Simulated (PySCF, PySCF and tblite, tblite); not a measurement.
# HCF2CH2OH (C2H4F2O): conformers and averaged spectra, part 3 of 4

PySCF and tblite. Atoms count from 0. The steps go on from the part before.

## 19. Couplings, conformer 4: B3LYP/pcJ-1

What the job is given:

```
{"job": {"xc": "B3LYP", "basis": "pcJ-1", "kind": "j"}, "charge": 0, "multiplicity": 1}
O     -0.852376     1.262684    -0.436952
C     -0.714654    -0.070105    -0.065067
C      0.735662    -0.478826     0.045240
F      1.355307     0.376934     0.905431
F      1.363788    -0.379438    -1.141429
H     -0.318215     1.786854     0.171793
H     -1.200865    -0.303602     0.904648
H     -1.197827    -0.694263    -0.832590
H      0.863978    -1.507252     0.428854
```

Output:

```text
coarse grid: 7912 points
cycle   1  E = -353.3377360590  dE =  6.253e-01  |g| = 9.246e-01  |ddm| = 2.244e+00
cycle   2  E = -353.1303510445  dE =  2.074e-01  |g| = 1.475e+00  |ddm| = 1.400e+00
cycle   3  E = -353.4733170105  dE = -3.430e-01  |g| = 6.839e-02  |ddm| = 9.355e-01
cycle   4  E = -353.4739790284  dE = -6.620e-04  |g| = 3.643e-02  |ddm| = 6.045e-02
cycle   5  E = -353.4742294665  dE = -2.504e-04  |g| = 8.911e-03  |ddm| = 2.463e-02
cycle   6  E = -353.4742412988  dE = -1.183e-05  |g| = 2.682e-03  |ddm| = 5.569e-03
cycle   7  E = -353.4742424415  dE = -1.143e-06  |g| = 4.626e-04  |ddm| = 1.808e-03
final grid: 78320 points
cycle   8  E = -353.5269663588  dE = -1.508e-04  |g| = 6.301e-03  |ddm| = 1.312e-02
cycle   9  E = -353.5269598398  dE =  6.519e-06  |g| = 8.859e-03  |ddm| = 7.804e-03
cycle  10  E = -353.5269726676  dE = -1.283e-05  |g| = 6.612e-04  |ddm| = 4.552e-03
cycle  11  E = -353.5269726998  dE = -3.220e-08  |g| = 4.334e-04  |ddm| = 6.970e-04
cycle  12  E = -353.5269727363  dE = -3.651e-08  |g| = 4.523e-05  |ddm| = 3.032e-04
cycle  13  E = -353.5269727366  dE = -2.553e-10  |g| = 2.137e-05  |ddm| = 3.763e-05
converged SCF energy = -353.5269727366

Indirect spin-spin couplings (Hz)
  i      j    bonds     total        FC       PSO       DSO        SD
  0 O    1 C    1     20.791    22.677    -0.256    -0.113    -1.517
  0 O    2 C    2     -2.162    -2.100     0.115    -0.010    -0.166
  0 O    3 F    3      6.831     4.453     2.432     0.025    -0.079
  0 O    4 F    3      1.880     1.432     0.467     0.030    -0.049
  0 O    5 H    1    -72.318   -60.204   -11.536    -0.388    -0.191
  0 O    6 H    2     -3.316    -2.970    -0.726     0.188     0.192
  0 O    7 H    2    -14.484   -13.929    -0.794     0.107     0.132
  0 O    8 H    3     -0.771    -0.897    -0.182     0.308     0.000
  1 C    2 C    1     47.629    47.425    -1.342     0.341     1.205
  1 C    3 F    2     20.645    22.040    -2.508     0.030     1.084
  1 C    4 F    2     20.748    21.284    -2.116    -0.001     1.580
  1 C    5 H    2     -3.182    -3.301     0.529    -0.435     0.025
  1 C    6 H    1    143.618   142.405     0.070     1.072     0.070
  1 C    7 H    1    149.888   148.725    -0.015     1.068     0.109
  1 C    8 H    2     11.400    11.513    -0.110    -0.031     0.028
  2 C    3 F    1   -288.229  -295.338    -8.743     1.045    14.808
  2 C    4 F    1   -311.822  -309.277   -16.092     1.028    12.518
  2 C    5 H    3      2.452     2.637    -0.263     0.167    -0.090
  2 C    6 H    2      3.833     3.854    -0.264     0.179     0.063
  2 C    7 H    2     -1.174    -1.256    -0.170     0.154     0.098
  2 C    8 H    1    183.864   183.235    -1.072     1.464     0.237
  3 F    4 F    2    243.370    48.420   110.638    -0.623    84.935
  3 F    5 H    4     -3.125    -2.668    -2.223     2.135    -0.370
  3 F    6 H    3      3.718     2.111     2.172    -0.219    -0.346
  3 F    7 H    3     27.731    29.217     0.895    -2.199    -0.181
  3 F    8 H    2     62.688    65.123     1.948    -0.958    -3.424
  4 F    5 H    4     -0.312     0.032     0.530    -0.579    -0.296
  4 F    6 H    3     34.227    35.934     0.612    -2.146    -0.173
  4 F    7 H    3      6.705     5.329     1.702    -0.021    -0.306
  4 F    8 H    2     60.822    63.715     1.513    -1.064    -3.341
  5 H    6 H    3      0.209     0.335     0.912    -1.072     0.034
  5 H    7 H    3     17.117    17.154     4.363    -4.422     0.022
  5 H    8 H    4     -0.633    -0.402     1.883    -2.091    -0.024
  6 H    7 H    2    -14.336   -14.764     1.910    -1.825     0.343
  6 H    8 H    3      1.174     1.011    -0.155     0.185     0.134
  7 H    8 H    3      0.525     0.449     0.324    -0.329     0.081
```

It took 17 s on 1 thread of Intel Xeon Platinum 8375C at 2.90GHz, shared host; peak memory 0.76 GiB.

In short: HOMO -8.04 eV, LUMO 1.08 eV; dipole 2.28 D.

## 20. Boltzmann average: properties at KT2/pcSseg-1

What the job is given:

```
{"job": {"study": "conf", "smiles": "OCC(F)F", "search": {"seed": 6639, "n_embed": 90, "ff_keep": 18, "window": 5.0, "nmax": 5, "temps": [180, 298.15, 320, 450, 600], "t_ref": 298.15, "order": 0.002, "w0": 50.0, "geom": true}, "level": {"nmr": {"xc": "KT2", "basis": "pcSseg-1"}, "sp": {"xc": "r2SCAN", "basis": "def2-TZVP"}, "j": {"xc": "B3LYP", "basis": "pcJ-1"}}, "kind": "conf"}, "charge": 0, "multiplicity": 1}
O     -1.404379    -0.495349     0.625842
C     -0.188851    -0.685312    -0.024719
C      0.650427     0.570243     0.004280
F     -0.038188     1.565442    -0.614783
F      1.800051     0.373270    -0.670869
H     -1.874036     0.207749     0.162369
H      0.356624    -1.489606     0.491290
H     -0.295180    -0.983092    -1.087293
H      0.883925     0.909660     1.028579
```

Output:

```text
conformer  sym    E(xTB)   E(DFT)   G(298.15 K)  weight  dipole/D
    1     C1      0.000    0.000    0.000   0.7889    0.443
    2     C1      1.805    2.178    1.882   0.0329    2.620
    3     C1      1.714    2.320    2.120   0.0221    2.577
    4     C1      1.968    0.996    0.960   0.1561    2.095

mean shielding (ppm) by class
class atoms           180 K   298.15 K      320 K      450 K      600 K
  0 O  0            312.351    313.372    313.501    313.959    314.131
  1 C  1              116.6    116.462    116.434    116.286    116.163
  2 C  2             64.155     64.202     64.208     64.231     64.242
  3 F  3,4          306.246    306.015    305.942     305.47    305.006
  4 H  5             30.921     30.905     30.906      30.92     30.941
  5 H  6,7           27.565     27.535      27.53     27.506     27.489
  6 H  8             25.416     25.405     25.403     25.394     25.387
```

The search (ETKDG and KDG, MMFF94s, GFN2-xTB) embedded 90 structures, kept 5 distinct ones after the force field and 5 after xTB; 4 were carried on (window 5.0 kcal/mol at the search's own energies). Energies: r2SCAN/def2-TZVP with D3(BJ).

The conformers at 298 K:

| no. | group | mirror pair | ΔE xTB | ΔE DFT | ΔG | weight (%) | μ (D) | H5–O0–C1–C2 (°) | O0–C1–C2–F3 (°) | A, B, C (GHz) |
| --- | --- | --- | --- | --- | --- | --- | --- | --- | --- | --- |
| 1 | C1 | yes | 0.00 | 0.00 | 0.00 | 78.9 | 0.44 | 61 | -60 | 9.19, 3.82, 2.90 |
| 2 | C1 | yes | 1.80 | 2.18 | 1.88 | 3.3 | 2.62 | 172 | -70 | 9.13, 3.74, 2.88 |
| 3 | C1 | yes | 1.71 | 2.32 | 2.12 | 2.2 | 2.58 | -74 | -63 | 9.09, 3.69, 2.85 |
| 4 | C1 | yes | 1.97 | 1.00 | 0.96 | 15.6 | 2.10 | -52 | 55 | 7.39, 4.35, 3.55 |

Energies in kcal/mol. ΔG holds xTB vibrations and rotation, symmetry numbers and mirror pairs.

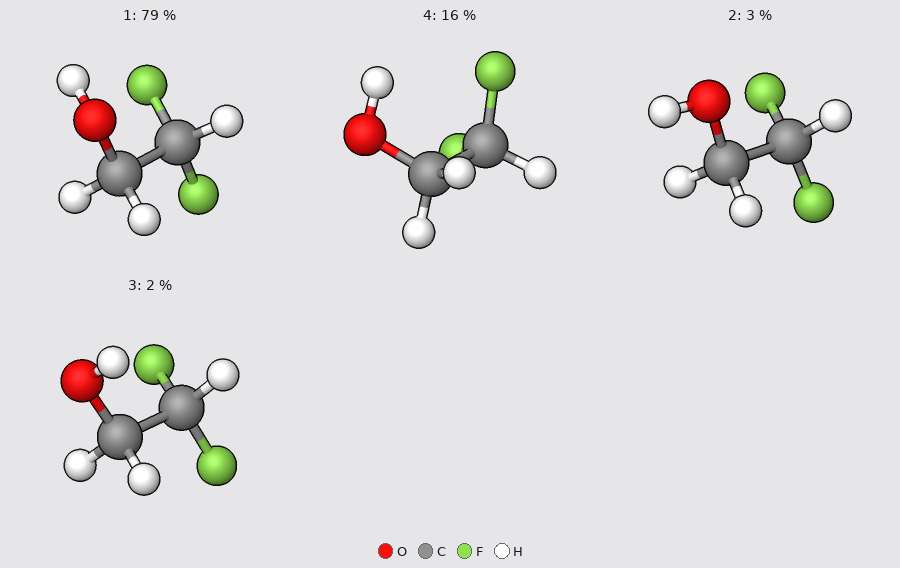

The conformers with their weights.

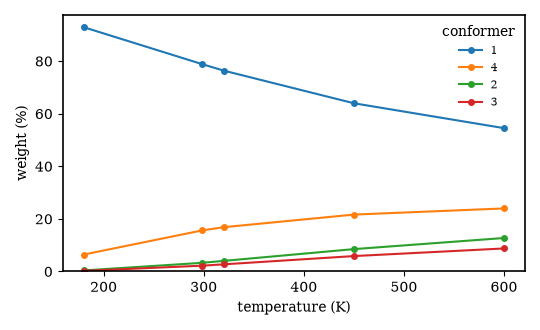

Weights against temperature.

Other ways of weighting, at the same temperature:

| scheme | 1 | 4 | 2 | 3 | mean μ (D) |
| --- | --- | --- | --- | --- | --- |
| DFT free energy | 79 | 16 | 3 | 2 | 0.82 |
| DFT energy, symmetry counted | 81 | 15 | 2 | 2 | 0.77 |
| DFT energy alone | 81 | 15 | 2 | 2 | 0.77 |
| xTB energy, symmetry counted | 88 | 3 | 4 | 5 | 0.69 |
| xTB free energy | 84 | 3 | 7 | 7 | 0.78 |
| lowest conformer only | 100 | 0 | 0 | 0 | 0.44 |
| equal weights | 25 | 25 | 25 | 25 | 1.93 |
| conformers found from three starts alone | 83 | 17 | 0 | 0 | 0.72 |

Shifts against references run at the same level ($^{1}$H TMS 31.18, $^{17}$O H2O 330.7, $^{19}$F CFCl3 138.6, $^{13}$C TMS 183.2 ppm of shielding), by class of atoms, at 298 K:

| atoms | environment | no. 1 | no. 4 | no. 2 | average |
| --- | --- | --- | --- | --- | --- |
| C2 | sp3 CH bonded to 2 F | 119.1 | 118.6 | 118.9 | 119.0 |
| C1 | sp3 CH2 bonded to O | 66.6 | 67.3 | 68.2 | 66.8 |
| H8 | hydrogen on an sp3 CH bonded to 2 F | 5.76 | 5.84 | 5.95 | 5.77 |
| H6, H7 | hydrogen on an sp3 CH2 bonded to O | 3.60 | 3.83 | 3.86 | 3.64 |
| H5 | hydrogen on an alcohol oxygen | 0.24 | 0.63 | -0.05 | 0.27 |
| O0 | alcohol oxygen | 19.1 | 7.1 | 19.9 | 17.3 |
| F3, F4 | fluorine of a CF2 group | -167.6 | -168.8 | -160.8 | -167.4 |

Couplings (Hz, B3LYP/pcJ-1; one pair named for each class), from conformers that hold 100 % of the weight:

| pair | bonds | no. 1 | no. 4 | no. 2 | average |
| --- | --- | --- | --- | --- | --- |
| C2–F3 | 1 | -301.4 | -300.0 | -301.2 | -301.3 |
| C2–H8 | 1 | 189.6 | 183.9 | 188.5 | 188.5 |
| C1–H6 | 1 | 147.8 | 146.8 | 144.9 | 147.6 |
| O0–H5 | 1 | -72.6 | -72.3 | -77.5 | -72.7 |
| C1–C2 | 1 | 51.4 | 47.6 | 56.9 | 51.0 |
| O0–C1 | 1 | 19.2 | 20.8 | 17.3 | 19.4 |
| F3–F4 | 2 | 271.4 | 243.4 | 261.1 | 266.5 |
| F3–H8 | 2 | 65.5 | 61.8 | 63.5 | 64.8 |
| C1–F3 | 2 | 27.4 | 20.7 | 29.8 | 26.5 |
| H6–H7 | 2 | -13.8 | -14.3 | -9.4 | -13.7 |
| O0–H6 | 2 | -8.4 | -8.9 | -2.7 | -8.3 |
| C1–H8 | 2 | 4.8 | 11.4 | 3.8 | 5.8 |
| C1–H5 | 2 | -3.3 | -3.2 | -2.2 | -3.2 |
| C2–H6 | 2 | -2.8 | 1.3 | -4.2 | -2.2 |
| F3–H6 | 3 | 19.3 | 5.2 | 17.3 | 17.0 |
| F3–H7 | 3 | 7.5 | 31.0 | 10.6 | 11.3 |
| H5–H6 | 3 | 9.9 | 8.7 | 1.6 | 9.5 |
| H6–H8 | 3 | 5.9 | 0.8 | 5.0 | 5.1 |
| O0–F3 | 3 | 4.9 | 4.4 | -0.3 | 4.6 |
| C2–H5 | 3 | 0.6 | 2.5 | 15.2 | 1.4 |
| F3–H5 | 4 | -1.8 | -1.7 | 2.1 | -1.6 |

Effective distances for nuclear Overhauser effects, ⟨r⁻⁶⟩^(−1/6) over all pairs of two classes (Å): H5···H6 2.50; H6···H8 2.66; H5···H8 3.02.

## 21. Shieldings, conformer 1: OPBE/pcSseg-1

What the job is given:

```
{"job": {"xc": "OPBE", "basis": "pcSseg-1", "kind": "nmr", "pop": false}, "charge": 0, "multiplicity": 1}
O     -1.404379    -0.495349     0.625842
C     -0.188851    -0.685312    -0.024719
C      0.650427     0.570243     0.004280
F     -0.038188     1.565442    -0.614783
F      1.800051     0.373270    -0.670869
H     -1.874036     0.207749     0.162369
H      0.356624    -1.489606     0.491290
H     -0.295180    -0.983092    -1.087293
H      0.883925     0.909660     1.028579
```

Output:

```text
coarse grid: 7912 points
cycle   1  E = -353.1250573834  dE =  5.996e-01  |g| = 8.761e-01  |ddm| = 2.476e+00
cycle   2  E = -352.8433610067  dE =  2.817e-01  |g| = 1.557e+00  |ddm| = 1.583e+00
cycle   3  E = -353.2483733086  dE = -4.050e-01  |g| = 1.112e-01  |ddm| = 1.118e+00
cycle   4  E = -353.2507914787  dE = -2.418e-03  |g| = 4.802e-02  |ddm| = 1.197e-01
cycle   5  E = -353.2512443054  dE = -4.528e-04  |g| = 1.299e-02  |ddm| = 3.774e-02
cycle   6  E = -353.2512680770  dE = -2.377e-05  |g| = 5.300e-03  |ddm| = 9.558e-03
cycle   7  E = -353.2512725645  dE = -4.487e-06  |g| = 1.027e-03  |ddm| = 3.771e-03
final grid: 78320 points
cycle   8  E = -353.3128768182  dE = -8.929e-05  |g| = 2.784e-02  |ddm| = 3.978e-02
cycle   9  E = -353.3126334957  dE =  2.433e-04  |g| = 4.697e-02  |ddm| = 4.574e-02
cycle  10  E = -353.3129945805  dE = -3.611e-04  |g| = 3.140e-03  |ddm| = 3.089e-02
cycle  11  E = -353.3129964486  dE = -1.868e-06  |g| = 5.865e-04  |ddm| = 2.605e-03
cycle  12  E = -353.3129965015  dE = -5.289e-08  |g| = 2.183e-04  |ddm| = 4.767e-04
cycle  13  E = -353.3129965097  dE = -8.262e-09  |g| = 4.174e-05  |ddm| = 1.571e-04
cycle  14  E = -353.3129965100  dE = -2.798e-10  |g| = 1.093e-05  |ddm| = 3.049e-05
converged SCF energy = -353.3129965100

GIAO shielding tensors (ppm)
atom      isotropic    diamagn.    paramagn.     s11        s22        s33       span
  0 O      312.577     386.568     -73.991    279.694    303.164    354.873     75.178
  1 C      120.513     246.396    -125.883     97.374    111.176    152.987     55.612
  2 C       67.785     242.257    -174.472     49.026     73.581     80.748     31.722
  3 F      313.035     473.120    -160.085    228.535    337.399    373.171    144.636
  4 F      312.144     470.863    -158.719    223.243    326.926    386.262    163.019
  5 H       30.940      31.814      -0.873     21.551     29.115     42.155     20.603
  6 H       27.675      28.540      -0.866     23.975     27.654     31.394      7.418
  7 H       27.580      29.047      -1.467     23.795     27.185     31.761      7.966
  8 H       25.427      28.116      -2.690     22.879     24.502     28.900      6.021
```

It took 7.7 s on 1 thread of Intel Xeon Platinum 8375C at 2.90GHz, shared host; peak memory 0.44 GiB.

This run: HOMO -6.59 eV, LUMO 0.69 eV; dipole 0.35 D.

## 22. Shieldings, conformer 2: OPBE/pcSseg-1

What the job is given:

```
{"job": {"xc": "OPBE", "basis": "pcSseg-1", "kind": "nmr", "pop": false}, "charge": 0, "multiplicity": 1}
O     -0.594713     1.394579     0.186103
C      0.302799     0.427681    -0.265351
C     -0.190404    -0.917283     0.208434
F     -0.061196    -1.024084     1.545484
F      0.559133    -1.887777    -0.362270
H     -0.228823     2.265081     0.008380
H      0.372960     0.382748    -1.369793
H      1.326932     0.557029     0.135167
H     -1.251259    -1.080206    -0.052259
```

Output:

```text
coarse grid: 7912 points
cycle   1  E = -353.1218360257  dE =  6.066e-01  |g| = 8.775e-01  |ddm| = 2.479e+00
cycle   2  E = -352.8525628238  dE =  2.693e-01  |g| = 1.538e+00  |ddm| = 1.698e+00
cycle   3  E = -353.2463868714  dE = -3.938e-01  |g| = 1.050e-01  |ddm| = 1.199e+00
cycle   4  E = -353.2483603827  dE = -1.974e-03  |g| = 5.160e-02  |ddm| = 1.080e-01
cycle   5  E = -353.2488762449  dE = -5.159e-04  |g| = 1.265e-02  |ddm| = 3.825e-02
cycle   6  E = -353.2488974727  dE = -2.123e-05  |g| = 5.382e-03  |ddm| = 9.971e-03
cycle   7  E = -353.2489022568  dE = -4.784e-06  |g| = 9.131e-04  |ddm| = 3.882e-03
final grid: 78320 points
cycle   8  E = -353.3091855502  dE = -1.012e-04  |g| = 2.559e-02  |ddm| = 3.835e-02
cycle   9  E = -353.3090057606  dE =  1.798e-04  |g| = 4.152e-02  |ddm| = 4.111e-02
cycle  10  E = -353.3092836724  dE = -2.779e-04  |g| = 3.332e-03  |ddm| = 2.738e-02
cycle  11  E = -353.3092858719  dE = -2.199e-06  |g| = 5.272e-04  |ddm| = 2.893e-03
cycle  12  E = -353.3092859166  dE = -4.475e-08  |g| = 2.198e-04  |ddm| = 4.713e-04
cycle  13  E = -353.3092859241  dE = -7.468e-09  |g| = 4.040e-05  |ddm| = 1.541e-04
cycle  14  E = -353.3092859243  dE = -2.660e-10  |g| = 9.272e-06  |ddm| = 3.230e-05
converged SCF energy = -353.3092859243

GIAO shielding tensors (ppm)
atom      isotropic    diamagn.    paramagn.     s11        s22        s33       span
  0 O      310.966     385.594     -74.628    270.438    289.455    373.004    102.565
  1 C      118.944     246.109    -127.165     99.649    106.654    150.528     50.879
  2 C       68.025     240.339    -172.314     49.186     72.395     82.495     33.309
  3 F      300.227     471.321    -171.093    218.716    321.961    360.005    141.289
  4 F      312.358     470.570    -158.212    215.680    325.859    395.536    179.856
  5 H       31.275      30.493       0.782     21.909     27.756     44.161     22.252
  6 H       27.349      29.121      -1.771     22.958     27.634     31.456      8.499
  7 H       27.412      28.993      -1.581     24.282     26.903     31.052      6.770
  8 H       25.245      27.519      -2.275     23.094     24.417     28.222      5.128
```

Wall time 7.7 s (1 thread of Intel Xeon Platinum 8375C at 2.90GHz, shared host); peak memory 0.45 GiB.

This run: HOMO -6.60 eV, LUMO 0.27 eV; dipole 2.50 D.

## 23. Shieldings, conformer 3: OPBE/pcSseg-1

What the job is given:

```
{"job": {"xc": "OPBE", "basis": "pcSseg-1", "kind": "nmr", "pop": false}, "charge": 0, "multiplicity": 1}
O      0.169195    -1.540673    -0.422898
C     -0.354863    -0.252388    -0.504082
C      0.133343     0.652395     0.608315
F     -0.276776     0.193545     1.805785
F     -0.385440     1.889361     0.429654
H      1.092517    -1.520404    -0.693729
H     -0.143552     0.250700    -1.466974
H     -1.449215    -0.325437    -0.403872
H      1.237065     0.738406     0.635102
```

Output:

```text
coarse grid: 7912 points
cycle   1  E = -353.1185678637  dE =  6.048e-01  |g| = 8.879e-01  |ddm| = 2.473e+00
cycle   2  E = -352.8123139422  dE =  3.063e-01  |g| = 1.606e+00  |ddm| = 1.706e+00
cycle   3  E = -353.2462995188  dE = -4.340e-01  |g| = 1.162e-01  |ddm| = 1.213e+00
cycle   4  E = -353.2487549171  dE = -2.455e-03  |g| = 5.685e-02  |ddm| = 1.270e-01
cycle   5  E = -353.2493405903  dE = -5.857e-04  |g| = 1.549e-02  |ddm| = 4.262e-02
cycle   6  E = -353.2493733892  dE = -3.280e-05  |g| = 6.022e-03  |ddm| = 1.214e-02
cycle   7  E = -353.2493797469  dE = -6.358e-06  |g| = 9.193e-04  |ddm| = 4.546e-03
final grid: 78320 points
cycle   8  E = -353.3093983920  dE = -9.538e-05  |g| = 2.577e-02  |ddm| = 4.223e-02
cycle   9  E = -353.3092118022  dE =  1.866e-04  |g| = 4.221e-02  |ddm| = 4.211e-02
cycle  10  E = -353.3094973059  dE = -2.855e-04  |g| = 3.136e-03  |ddm| = 2.791e-02
cycle  11  E = -353.3094991895  dE = -1.884e-06  |g| = 5.984e-04  |ddm| = 2.655e-03
cycle  12  E = -353.3094992388  dE = -4.935e-08  |g| = 2.686e-04  |ddm| = 4.754e-04
cycle  13  E = -353.3094992510  dE = -1.214e-08  |g| = 3.561e-05  |ddm| = 1.904e-04
cycle  14  E = -353.3094992512  dE = -2.111e-10  |g| = 1.165e-05  |ddm| = 3.009e-05
converged SCF energy = -353.3094992512

GIAO shielding tensors (ppm)
atom      isotropic    diamagn.    paramagn.     s11        s22        s33       span
  0 O      309.756     385.365     -75.609    275.858    292.652    360.758     84.900
  1 C      119.313     245.893    -126.580     93.873    112.470    151.596     57.723
  2 C       67.565     242.289    -174.724     49.991     73.711     78.993     29.002
  3 F      301.749     471.501    -169.752    218.870    322.380    363.997    145.127
  4 F      310.363     470.891    -160.528    218.711    326.502    385.877    167.166
  5 H       31.558      31.450       0.108     22.778     28.379     43.516     20.737
  6 H       27.546      29.366      -1.819     23.072     27.980     31.587      8.514
  7 H       27.636      28.199      -0.563     24.222     27.721     30.965      6.743
  8 H       25.539      28.611      -3.072     23.216     24.837     28.565      5.349
```

Run time: 7.6 s. Hardware: 1 thread of Intel Xeon Platinum 8375C at 2.90GHz, shared host; peak memory 0.45 GiB.

In short: HOMO -6.59 eV, LUMO 0.22 eV; dipole 2.49 D.

## 24. Shieldings, conformer 4: OPBE/pcSseg-1

What the job is given:

```
{"job": {"xc": "OPBE", "basis": "pcSseg-1", "kind": "nmr", "pop": false}, "charge": 0, "multiplicity": 1}
O     -0.852376     1.262684    -0.436952
C     -0.714654    -0.070105    -0.065067
C      0.735662    -0.478826     0.045240
F      1.355307     0.376934     0.905431
F      1.363788    -0.379438    -1.141429
H     -0.318215     1.786854     0.171793
H     -1.200865    -0.303602     0.904648
H     -1.197827    -0.694263    -0.832590
H      0.863978    -1.507252     0.428854
```

Output:

```text
coarse grid: 7912 points
cycle   1  E = -353.1180298515  dE =  6.067e-01  |g| = 8.919e-01  |ddm| = 2.465e+00
cycle   2  E = -352.7810900569  dE =  3.369e-01  |g| = 1.653e+00  |ddm| = 1.829e+00
cycle   3  E = -353.2469159178  dE = -4.658e-01  |g| = 1.170e-01  |ddm| = 1.369e+00
cycle   4  E = -353.2495250413  dE = -2.609e-03  |g| = 5.258e-02  |ddm| = 1.248e-01
cycle   5  E = -353.2500595442  dE = -5.345e-04  |g| = 1.431e-02  |ddm| = 4.116e-02
cycle   6  E = -353.2500939698  dE = -3.443e-05  |g| = 5.052e-03  |ddm| = 1.060e-02
cycle   7  E = -353.2500983109  dE = -4.341e-06  |g| = 9.984e-04  |ddm| = 3.876e-03
final grid: 78320 points
cycle   8  E = -353.3106804389  dE = -8.753e-05  |g| = 2.725e-02  |ddm| = 4.109e-02
cycle   9  E = -353.3104739709  dE =  2.065e-04  |g| = 4.440e-02  |ddm| = 4.330e-02
cycle  10  E = -353.3107923978  dE = -3.184e-04  |g| = 3.314e-03  |ddm| = 2.859e-02
cycle  11  E = -353.3107944447  dE = -2.047e-06  |g| = 5.894e-04  |ddm| = 2.807e-03
cycle  12  E = -353.3107944931  dE = -4.840e-08  |g| = 2.499e-04  |ddm| = 4.727e-04
cycle  13  E = -353.3107945047  dE = -1.166e-08  |g| = 3.470e-05  |ddm| = 1.698e-04
cycle  14  E = -353.3107945049  dE = -2.027e-10  |g| = 9.476e-06  |ddm| = 2.932e-05
converged SCF energy = -353.3107945049

GIAO shielding tensors (ppm)
atom      isotropic    diamagn.    paramagn.     s11        s22        s33       span
  0 O      322.939     386.159     -63.220    283.669    319.006    366.142     82.473
  1 C      120.006     245.635    -125.629    101.441    111.155    147.421     45.980
  2 C       68.214     240.634    -172.419     44.806     71.147     88.690     43.884
  3 F      318.973     472.972    -153.999    204.625    328.324    423.970    219.345
  4 F      307.190     471.545    -164.355    201.338    313.465    406.768    205.430
  5 H       30.544      31.719      -1.175     20.620     29.445     41.566     20.945
  6 H       27.356      28.909      -1.553     23.396     26.041     32.632      9.237
  7 H       27.502      28.278      -0.776     24.501     26.227     31.778      7.277
  8 H       25.362      28.011      -2.649     22.417     24.679     28.990      6.572
```

Wall time 7.6 s (1 thread of Intel Xeon Platinum 8375C at 2.90GHz, shared host); peak memory 0.44 GiB.

Key values: HOMO -6.51 eV, LUMO 0.73 eV; dipole 2.04 D.

(Part 3 of 4 ends here.)
